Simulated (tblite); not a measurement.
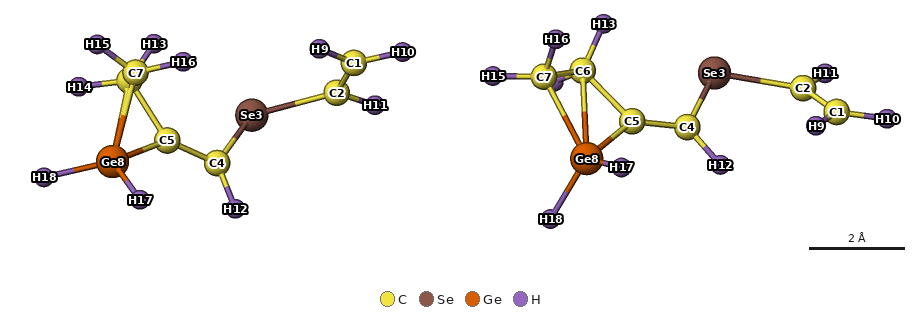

Two geometries of C$_{6}$H$_{10}$GeSe, drawn at one scale. One is the start of a relaxation, the other its converged end. Style: ball-and-stick. Shown at a tilt.

Method: GFN2-xTB geometry optimisation, gas phase in tblite 0.8.0. 

Q: Which geometry has the lower energy?

A: The right one is the relaxed one. The largest move after the best rigid fit is that of H16, 1.92 Å. Largest moves by element: H 1.92 Å, C 1.17 Å, Se 0.92 Å, Ge 0.39 Å. Among the contacts that change: C6–Ge8 2.375 → 2.536 Å, C5–Ge8 1.906 → 1.965 Å, C7–Ge8 1.941 → 1.996 Å, Ge8–H18 1.553 → 1.511 Å. Among the angles between lasting bonds that change: C5–C6–C7 86.7° → 101.2°, Ge8–C7–H15 108.7° → 119.2°, Se3–C4–H12 123.8° → 113.3°. Among other motions, torsion angles change about Se3–C4 by about 40°, C2–Se3 by about 35°. The energy falls by 126.4 kJ/mol in 202 geometry steps.

The GFN2-xTB geometry optimisation behind this (18 atoms in its input) took 5.4 s (wall time) on one thread of Intel Xeon at 2.5 GHz, with a peak memory of 0.18 GiB. The host was shared with other jobs, which can slow a run.
